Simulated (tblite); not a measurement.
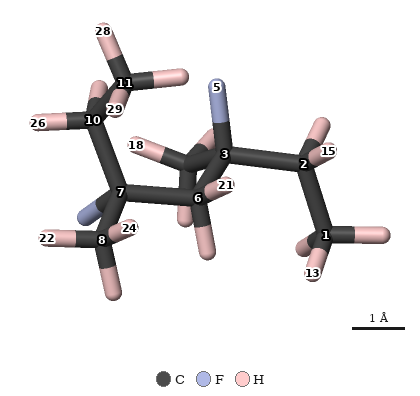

**Figure 1.** The input geometry (stick view, seen at a tilt; atoms are numbered from 1 in the order of the input).

**Run report: C₉H₁₈F₂, geometry relaxation (part 1 of 2)**

System: C₉H₁₈F₂.
Method: GFN2-xTB geometry optimisation, gas phase (tblite 0.8.0).

Output:
```
step      E/eV     max force
  0   -1032.42739    1.099
  1   -1032.48658    0.273
  2   -1032.49606    0.205
  3   -1032.50290    0.173
  4   -1032.50907    0.190
  5   -1032.51379    0.146
  6   -1032.51610    0.075
  7   -1032.51716    0.057
  8   -1032.51792    0.056
  9   -1032.51859    0.050
 10   -1032.51913    0.048
 11   -1032.51956    0.042
 12   -1032.51998    0.045
 13   -1032.52041    0.043
 14   -1032.52083    0.049
 15   -1032.52123    0.046
 16   -1032.52161    0.043
 17   -1032.52195    0.036
 18   -1032.52195    0.036
 19   -1032.52211    0.031
 20   -1032.52237    0.025
 21   -1032.52247    0.029
 22   -1032.52271    0.026
 23   -1032.52284    0.022
 24   -1032.52299    0.022
 25   -1032.52312    0.024
 26   -1032.52327    0.024
 27   -1032.52340    0.025
 28   -1032.52352    0.022
 29   -1032.52366    0.031
 30   -1032.52382    0.030
 31   -1032.52397    0.025
 32   -1032.52410    0.027
 33   -1032.52424    0.026
 34   -1032.52443    0.030
 35   -1032.52467    0.029
 36   -1032.52487    0.024
 37   -1032.52501    0.028
 38   -1032.52509    0.025
 39   -1032.52516    0.015
 40   -1032.52521    0.014
 41   -1032.52524    0.014
 42   -1032.52528    0.015
 43   -1032.52533    0.015
 44   -1032.52540    0.017
 45   -1032.52547    0.018
 46   -1032.52554    0.017
 47   -1032.52561    0.016
 48   -1032.52568    0.020
 49   -1032.52578    0.024
 50   -1032.52588    0.024
 51   -1032.52599    0.025
 52   -1032.52609    0.018
 53   -1032.52617    0.017
 54   -1032.52624    0.018
 55   -1032.52631    0.017
 56   -1032.52635    0.014
 57   -1032.52639    0.010
 58   -1032.52642    0.013
 59   -1032.52647    0.016
 60   -1032.52652    0.018
 61   -1032.52656    0.016
 62   -1032.52659    0.011
 63   -1032.52663    0.012
 64   -1032.52667    0.016
 65   -1032.52672    0.018
 66   -1032.52678    0.016
 67   -1032.52684    0.012
 68   -1032.52689    0.014
 69   -1032.52693    0.015
 70   -1032.52698    0.015
 71   -1032.52703    0.014
 72   -1032.52709    0.018
 73   -1032.52714    0.017
 74   -1032.52718    0.014
 75   -1032.52721    0.011
 76   -1032.52724    0.012
 77   -1032.52727    0.013
 78   -1032.52730    0.009
 79   -1032.52731    0.008
 80   -1032.52733    0.009
 81   -1032.52736    0.015
 82   -1032.52740    0.017
 83   -1032.52744    0.014
 84   -1032.52747    0.013
 85   -1032.52751    0.014
 86   -1032.52755    0.016
 87   -1032.52759    0.015
 88   -1032.52762    0.013
 89   -1032.52766    0.016
 90   -1032.52771    0.018
 91   -1032.52777    0.024
 92   -1032.52783    0.019
 93   -1032.52787    0.010
 94   -1032.52789    0.010
 95   -1032.52792    0.012
 96   -1032.52795    0.015
 97   -1032.52797    0.011
 98   -1032.52800    0.011
 99   -1032.52802    0.012
100   -1032.52806    0.014
101   -1032.52809    0.015
102   -1032.52813    0.011
103   -1032.52816    0.014
104   -1032.52819    0.014
105   -1032.52823    0.016
106   -1032.52826    0.012
107   -1032.52828    0.007
108   -1032.52829    0.009
109   -1032.52831    0.008
110   -1032.52832    0.009
111   -1032.52833    0.008
112   -1032.52834    0.009
113   -1032.52836    0.008
114   -1032.52837    0.010
115   -1032.52839    0.009
116   -1032.52840    0.008
117   -1032.52841    0.007
118   -1032.52843    0.009
119   -1032.52844    0.007
120   -1032.52845    0.005
121   -1032.52846    0.005
122   -1032.52847    0.005
123   -1032.52848    0.005
124   -1032.52848    0.005
125   -1032.52849    0.005
126   -1032.52850    0.005
127   -1032.52850    0.006
128   -1032.52851    0.005
129   -1032.52852    0.004
```

Trajectory as extended XYZ (Å, eV, eV/Å), 12 frames, from step=0 to step=129:
```
29
Properties=species:S:1:pos:R:3:forces:R:3 step=0 energy=-1032.42739
C    -3.1650   -0.0091   -0.8494   -0.7730   0.1110   0.0430
C    -2.2704    1.0117   -0.1780    0.1320   0.2400   0.5110
C    -1.0294    0.4233    0.5683   -0.8890  -0.2630  -0.5910
C    -1.4601   -0.4938    1.6931   -0.1320  -0.4940   0.8900
F    -0.4174    1.5048    1.1444    0.3150   0.7520   0.2850
C    -0.0509   -0.2147   -0.4267    0.3130   0.2250  -0.0200
C     1.2477   -0.8045    0.1643    0.2810   0.4270  -0.2850
C     2.0997   -1.4035   -0.9552    0.0290  -0.2160  -0.3010
F     0.8912   -1.8689    0.9643   -0.1470  -0.5210   0.3820
C     2.0799    0.1401    1.0443    0.1100   0.2000   0.2050
C     2.5849    1.3926    0.3378    0.2670   0.3280  -0.0310
H    -4.0258    0.5056   -1.3097    0.3610  -0.1720   0.1650
H    -2.6562   -0.5500   -1.6292    0.2020  -0.1360  -0.2180
H    -3.5730   -0.7301   -0.1367    0.1420   0.1370  -0.0560
H    -1.9260    1.7452   -0.9112    0.1250  -0.1030  -0.0480
H    -2.8629    1.5900    0.5603    0.2950  -0.3490  -0.2020
H    -2.2465   -0.0351    2.3089    0.1450   0.0130  -0.3450
H    -0.6289   -0.6937    2.3876   -0.1910   0.0700  -0.4090
H    -1.8293   -1.4588    1.3360    0.1540   0.2700  -0.0630
H    -0.5565   -1.0228   -0.9475   -0.1070  -0.0980   0.0150
H     0.2224    0.5434   -1.1726   -0.0060  -0.1220   0.1770
H     3.0016   -1.8658   -0.5562   -0.0190   0.1720   0.0980
H     1.5472   -2.1977   -1.4564   -0.1120   0.0370   0.0170
H     2.3737   -0.6675   -1.7057   -0.0090   0.0630   0.1250
H     1.5151    0.4314    1.9339   -0.1810   0.0240  -0.2070
H     2.9376   -0.4132    1.4387    0.0110  -0.1450  -0.2100
H     1.7669    2.0057   -0.0472    0.1070  -0.1770   0.1190
H     3.1523    2.0137    1.0488   -0.2340  -0.2710  -0.2420
H     3.2582    1.1493   -0.4920   -0.1880  -0.0020   0.1960
29
Properties=species:S:1:pos:R:3:forces:R:3 step=11 energy=-1032.51956
C    -3.1719   -0.0124   -0.8497    0.0010  -0.0100  -0.0070
C    -2.2628    1.0038   -0.1745    0.0080  -0.0030  -0.0070
C    -1.0472    0.4247    0.5680    0.0220   0.0210   0.0230
C    -1.4644   -0.4957    1.7056   -0.0070   0.0020   0.0160
F    -0.4414    1.5501    1.1479    0.0130  -0.0020   0.0020
C    -0.0439   -0.2096   -0.4076   -0.0010   0.0060   0.0200
C     1.2554   -0.8016    0.1640   -0.0040  -0.0120   0.0090
C     2.0917   -1.4029   -0.9643   -0.0040  -0.0100  -0.0180
F     0.9063   -1.8873    0.9825    0.0000   0.0110  -0.0110
C     2.0853    0.1411    1.0401   -0.0050  -0.0160   0.0300
C     2.5905    1.3922    0.3349   -0.0060  -0.0110   0.0040
H    -4.0132    0.5053   -1.3040   -0.0070  -0.0010  -0.0070
H    -2.6496   -0.5540   -1.6337    0.0050  -0.0160  -0.0030
H    -3.5641   -0.7267   -0.1313    0.0090  -0.0080   0.0030
H    -1.8964    1.7194   -0.9144   -0.0040  -0.0030  -0.0160
H    -2.8393    1.5652    0.5648   -0.0080   0.0190  -0.0230
H    -2.2540   -0.0272    2.2871   -0.0310   0.0150   0.0190
H    -0.6231   -0.6880    2.3636    0.0160  -0.0090   0.0110
H    -1.8179   -1.4439    1.3161    0.0130  -0.0180  -0.0170
H    -0.5618   -1.0209   -0.9219   -0.0050   0.0210  -0.0010
H     0.2326    0.5450   -1.1458    0.0060  -0.0160   0.0000
H     2.9948   -1.8429   -0.5488    0.0200   0.0070  -0.0120
H     1.5290   -2.1897   -1.4597   -0.0290  -0.0130  -0.0280
H     2.3641   -0.6501   -1.6956   -0.0100   0.0290  -0.0010
H     1.4857    0.4346    1.9005   -0.0150   0.0210   0.0250
H     2.9344   -0.4346    1.4156    0.0190  -0.0100   0.0160
H     1.7625    1.9897   -0.0329   -0.0040   0.0090  -0.0100
H     3.1484    1.9995    1.0429    0.0140   0.0000   0.0030
H     3.2504    1.1445   -0.4923   -0.0100  -0.0040  -0.0210
29
Properties=species:S:1:pos:R:3:forces:R:3 step=23 energy=-1032.52284
C    -3.1654   -0.0188   -0.8499    0.0010  -0.0010  -0.0030
C    -2.2584    1.0040   -0.1804    0.0060  -0.0050  -0.0010
C    -1.0461    0.4315    0.5742    0.0030  -0.0090   0.0080
C    -1.4651   -0.4919    1.7096   -0.0090  -0.0010   0.0100
F    -0.4426    1.5577    1.1535   -0.0010  -0.0060  -0.0020
C    -0.0432   -0.2066   -0.3986    0.0110   0.0000   0.0090
C     1.2548   -0.8051    0.1695    0.0120   0.0040  -0.0060
C     2.0853   -1.3965   -0.9697   -0.0040  -0.0040  -0.0120
F     0.9067   -1.8944    0.9822    0.0040   0.0140  -0.0100
C     2.0851    0.1372    1.0467   -0.0020  -0.0020   0.0150
C     2.5901    1.3859    0.3355   -0.0030  -0.0080   0.0060
H    -4.0082    0.4957   -1.3058   -0.0050  -0.0070  -0.0030
H    -2.6438   -0.5628   -1.6330    0.0070  -0.0130   0.0070
H    -3.5554   -0.7308   -0.1278    0.0090  -0.0020  -0.0010
H    -1.8874    1.7090   -0.9285   -0.0040   0.0010  -0.0010
H    -2.8403    1.5754    0.5469    0.0050   0.0120  -0.0140
H    -2.2611   -0.0304    2.2891   -0.0110   0.0100   0.0030
H    -0.6255   -0.6841    2.3709    0.0000   0.0070  -0.0020
H    -1.8101   -1.4410    1.3129    0.0080  -0.0040   0.0010
H    -0.5661   -1.0141   -0.9138    0.0040   0.0160  -0.0020
H     0.2390    0.5459   -1.1368   -0.0050  -0.0080   0.0000
H     2.9953   -1.8372   -0.5692   -0.0040   0.0130  -0.0030
H     1.5190   -2.1792   -1.4690   -0.0120  -0.0030  -0.0100
H     2.3473   -0.6342   -1.6957   -0.0090   0.0070   0.0030
H     1.4836    0.4368    1.9040   -0.0050   0.0030   0.0210
H     2.9345   -0.4362    1.4262    0.0010  -0.0110   0.0040
H     1.7604    1.9866   -0.0246    0.0100   0.0010  -0.0070
H     3.1578    1.9924    1.0368    0.0070  -0.0130  -0.0050
H     3.2400    1.1333   -0.4986   -0.0120   0.0080  -0.0040
29
Properties=species:S:1:pos:R:3:forces:R:3 step=35 energy=-1032.52467
C    -3.1561   -0.0304   -0.8483   -0.0040  -0.0030  -0.0050
C    -2.2539    1.0045   -0.1889   -0.0170  -0.0190  -0.0110
C    -1.0475    0.4345    0.5778   -0.0250   0.0100   0.0040
C    -1.4706   -0.4857    1.7147   -0.0050   0.0040   0.0050
F    -0.4463    1.5601    1.1599    0.0070   0.0070  -0.0100
C    -0.0433   -0.2016   -0.3935   -0.0120   0.0140   0.0080
C     1.2529   -0.8029    0.1702    0.0040   0.0080   0.0200
C     2.0755   -1.3838   -0.9790    0.0020  -0.0080  -0.0060
F     0.9051   -1.8961    0.9759   -0.0110  -0.0220   0.0020
C     2.0852    0.1309    1.0536    0.0200   0.0210   0.0050
C     2.5946    1.3771    0.3410    0.0040   0.0110   0.0030
H    -4.0016    0.4713   -1.3135    0.0020   0.0050   0.0060
H    -2.6309   -0.5832   -1.6235    0.0060   0.0050   0.0150
H    -3.5426   -0.7368   -0.1186    0.0040   0.0110   0.0000
H    -1.8777    1.6980   -0.9462   -0.0090  -0.0150   0.0170
H    -2.8388    1.5896    0.5257    0.0110  -0.0160  -0.0160
H    -2.2752   -0.0263    2.2842   -0.0090   0.0070  -0.0020
H    -0.6344   -0.6634    2.3842    0.0060  -0.0010   0.0000
H    -1.8030   -1.4421    1.3251    0.0090   0.0020  -0.0100
H    -0.5653   -1.0060   -0.9140   -0.0040   0.0060   0.0050
H     0.2381    0.5534   -1.1287    0.0080   0.0070  -0.0080
H     2.9913   -1.8218   -0.5914    0.0190  -0.0030   0.0010
H     1.5063   -2.1645   -1.4772   -0.0100  -0.0240  -0.0120
H     2.3240   -0.6162   -1.7036    0.0050   0.0140  -0.0040
H     1.4877    0.4314    1.9144   -0.0120   0.0010  -0.0160
H     2.9312   -0.4485    1.4326    0.0050  -0.0040  -0.0150
H     1.7672    1.9896   -0.0052    0.0040  -0.0060   0.0050
H     3.1806    1.9747    1.0348    0.0070  -0.0120   0.0030
H     3.2276    1.1220   -0.5056   -0.0070   0.0020   0.0140
29
Properties=species:S:1:pos:R:3:forces:R:3 step=46 energy=-1032.52554
C    -3.1543   -0.0409   -0.8456   -0.0070  -0.0040  -0.0040
C    -2.2564    1.0012   -0.1938   -0.0020  -0.0080   0.0000
C    -1.0496    0.4417    0.5792   -0.0010  -0.0030  -0.0020
C    -1.4725   -0.4765    1.7176    0.0040  -0.0020   0.0010
F    -0.4529    1.5736    1.1540    0.0090  -0.0120   0.0030
C    -0.0430   -0.1949   -0.3899   -0.0050   0.0070  -0.0040
C     1.2525   -0.8034    0.1696   -0.0100   0.0000  -0.0040
C     2.0711   -1.3805   -0.9859    0.0000   0.0030  -0.0010
F     0.9006   -1.8995    0.9700    0.0020   0.0000   0.0030
C     2.0877    0.1258    1.0553   -0.0030  -0.0060  -0.0020
C     2.6014    1.3730    0.3485    0.0030   0.0040  -0.0020
H    -3.9979    0.4566   -1.3180   -0.0060   0.0000  -0.0070
H    -2.6239   -0.5999   -1.6121   -0.0030  -0.0050  -0.0030
H    -3.5430   -0.7403   -0.1109    0.0000   0.0030   0.0080
H    -1.8791    1.6877   -0.9561   -0.0150   0.0030   0.0070
H    -2.8446    1.5903    0.5141    0.0080  -0.0010  -0.0040
H    -2.2866   -0.0236    2.2792    0.0030   0.0060  -0.0040
H    -0.6398   -0.6464    2.3936    0.0070   0.0070   0.0010
H    -1.7920   -1.4367    1.3263    0.0020   0.0000  -0.0010
H    -0.5669   -0.9964   -0.9129    0.0010   0.0070  -0.0020
H     0.2406    0.5622   -1.1223    0.0070   0.0010  -0.0070
H     2.9936   -1.8137   -0.6076   -0.0010   0.0030   0.0100
H     1.5036   -2.1641   -1.4831   -0.0040   0.0030   0.0060
H     2.3099   -0.6080   -1.7090    0.0030  -0.0030  -0.0090
H     1.4877    0.4245    1.9148    0.0000   0.0040   0.0000
H     2.9326   -0.4563    1.4316    0.0010  -0.0110   0.0000
H     1.7773    1.9960    0.0150   -0.0100   0.0080   0.0100
H     3.2014    1.9565    1.0417    0.0040   0.0050   0.0080
H     3.2228    1.1200   -0.5064    0.0100  -0.0090  -0.0020
29
Properties=species:S:1:pos:R:3:forces:R:3 step=58 energy=-1032.52642
C    -3.1611   -0.0543   -0.8403   -0.0030  -0.0040   0.0000
C    -2.2654    0.9967   -0.1985   -0.0010  -0.0040   0.0000
C    -1.0512    0.4485    0.5713    0.0050  -0.0060  -0.0020
C    -1.4672   -0.4657    1.7155    0.0040   0.0000   0.0010
F    -0.4561    1.5837    1.1415   -0.0040   0.0010  -0.0050
C    -0.0422   -0.1835   -0.3978    0.0120  -0.0030  -0.0020
C     1.2494   -0.7988    0.1632    0.0070  -0.0010   0.0050
C     2.0683   -1.3781   -0.9917   -0.0030   0.0020   0.0060
F     0.8920   -1.8968    0.9592   -0.0100   0.0000  -0.0010
C     2.0893    0.1191    1.0569    0.0010   0.0040  -0.0030
C     2.6138    1.3699    0.3638   -0.0040  -0.0040  -0.0030
H    -4.0011    0.4362   -1.3266   -0.0020   0.0050   0.0020
H    -2.6278   -0.6267   -1.5947    0.0020  -0.0020  -0.0010
H    -3.5556   -0.7411   -0.0969    0.0030   0.0000   0.0080
H    -1.8998    1.6837   -0.9658    0.0020  -0.0020   0.0030
H    -2.8534    1.5836    0.5110    0.0010   0.0090  -0.0040
H    -2.2891   -0.0161    2.2683    0.0020  -0.0040   0.0030
H    -0.6356   -0.6171    2.3974    0.0070   0.0000  -0.0020
H    -1.7728   -1.4338    1.3329    0.0010   0.0030  -0.0030
H    -0.5647   -0.9806   -0.9288    0.0000   0.0050  -0.0050
H     0.2477    0.5777   -1.1237   -0.0030   0.0050  -0.0010
H     2.9938   -1.8040   -0.6117   -0.0070   0.0010  -0.0020
H     1.5014   -2.1684   -1.4792    0.0060   0.0040  -0.0010
H     2.3019   -0.6114   -1.7232   -0.0020  -0.0020   0.0080
H     1.4903    0.4156    1.9183    0.0020  -0.0040  -0.0050
H     2.9293   -0.4741    1.4281   -0.0110   0.0040   0.0050
H     1.7936    2.0080    0.0485    0.0050   0.0010   0.0020
H     3.2282    1.9353    1.0603   -0.0090  -0.0070  -0.0060
H     3.2240    1.1203   -0.5007   -0.0010   0.0000   0.0050
```

Cost: the GFN2-xTB geometry optimisation behind this (29 atoms in its input) took 1.1 s of wall time on one thread of Intel Xeon Platinum 8488C. The host was shared, so the time is rough.
